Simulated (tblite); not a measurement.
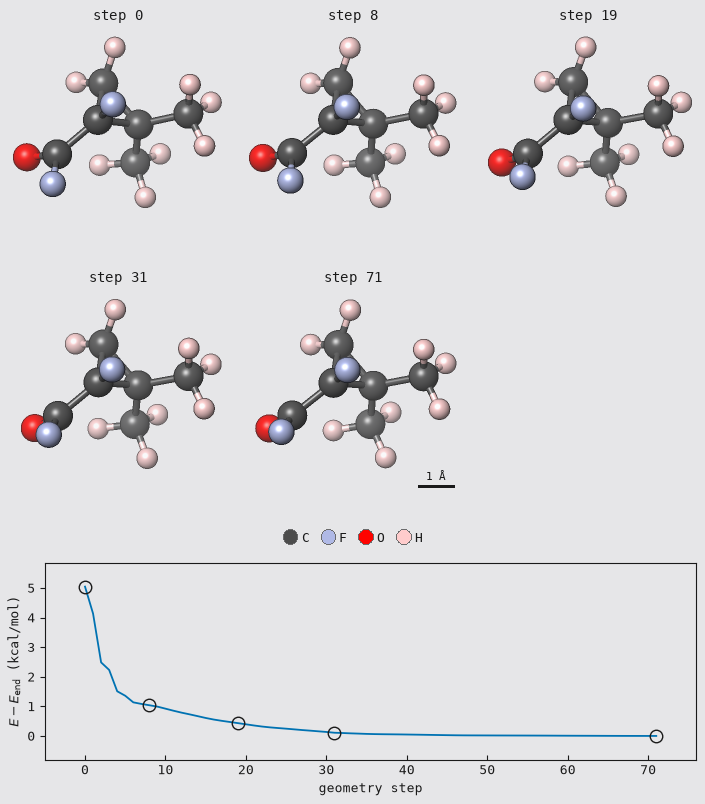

Frames of a relaxation of C6H8F2O, marked on the history of the run. The picture is a ball-and-stick view, seen from a free direction.

These are results of GFN2-xTB geometry optimisation, gas phase (tblite), not measurements. 

Describe the path.

The energy falls by 5.05 kcal/mol in 71 geometry steps. The atom that moves furthest after the best rigid fit is an F atom (0.45 Å). By element the largest moves are F 0.45 Å, O 0.34 Å, H 0.18 Å, C 0.05 Å. Near-neighbour distances that change, for instance: C–O 1.221 → 1.186 Å, C–F 1.393 → 1.366 Å, C–H 1.110 → 1.088 Å, C–C 1.487 → 1.466 Å. Among the angles between lasting bonds that change: C–C–F 118.7° → 111.8°, C–C–O 124.0° → 128.3°, H–C–H 112.1° → 115.1°. Groups turn about C–C by about 25°. From step 0 to 8: an F atom moves most (0.12 Å), energy −4.01 kcal/mol. From step 8 to 19: the O atom moves most (0.18 Å), energy −0.60 kcal/mol. From step 19 to 31: an F atom moves most (0.16 Å), energy −0.32 kcal/mol. From step 31 to 71: F and H atoms move most (0.11 Å), energy −0.11 kcal/mol.

| step | E − E(0), kcal/mol |
| --- | --- |
| 0 | 0.00 |
| 1 | -0.91 |
| 2 | -2.56 |
| 3 | -2.81 |
| 4 | -3.54 |
| 5 | -3.69 |
| 6 | -3.91 |
| 7 | -3.96 |
| 8 | -4.01 |
| 9 | -4.05 |
| 10 | -4.12 |
| 13 | -4.32 |
| 16 | -4.49 |
| 20 | -4.65 |
| 23 | -4.76 |
| 26 | -4.82 |
| 29 | -4.89 |
| 32 | -4.95 |
| 36 | -4.98 |
| 39 | -4.99 |
| 42 | -5.01 |
| 45 | -5.02 |
| 49 | -5.03 |
| 52 | -5.03 |
| 55 | -5.03 |
| 58 | -5.04 |
| 61 | -5.04 |
| 65 | -5.04 |
| 68 | -5.04 |
| 71 | -5.05 |

Run time: the GFN2-xTB geometry optimisation behind this (17 atoms in its input) took 0.43 s of wall time on one thread of Arm Neoverse V1, with a peak memory of 0.18 GiB. The host was shared with other jobs, which can slow a run.
